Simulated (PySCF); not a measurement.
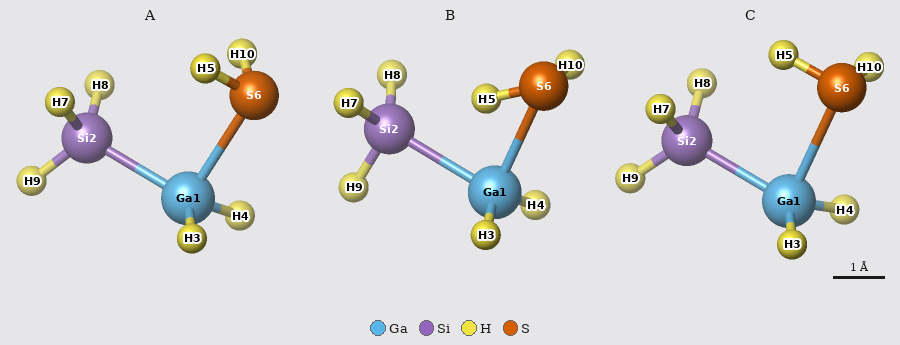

3 geometries from one relaxation of GaSiH7S (started from a transition state, displaced along its imaginary mode), in shuffled order. The picture is a ball-and-stick view, seen at a tilt.

The calculation used PySCF, RKS PBE0-D4/def2-TZVP, density fitting. 

Order the frames from highest to lowest energy.

Answer. B, C, A. They are steps 0, 8, 35, at +20.3 kcal/mol, +1.37 kcal/mol relative to the last. The energy falls by 20.3 kcal/mol in 35 geometry steps. The atom that moves furthest after the best rigid fit is H5 (1.26 Å). Largest moves by element: H 1.26 Å, S 0.36 Å, Si 0.26 Å, Ga 0.22 Å. Among the contacts that change: Ga1–Si2 2.504 → 2.413 Å, H5–S6 1.279 → 1.344 Å, Ga1–S6 2.530 → 2.595 Å, Ga1–H4 1.550 → 1.576 Å. Bond angles that change, for instance: Ga1–S6–H5 48.4° → 98.0°, Ga1–Si2–H9 94.8° → 114.4°, H3–Ga1–H4 131.7° → 118.6°. Among other motions, groups turn about Ga1–S6 by about 40°.

Timing: the PBE0-D4/def2-TZVP run behind this (10 atoms in its input) took 6.4 min on 4 threads of Arm Neoverse V2. The host was shared, so the time is rough.
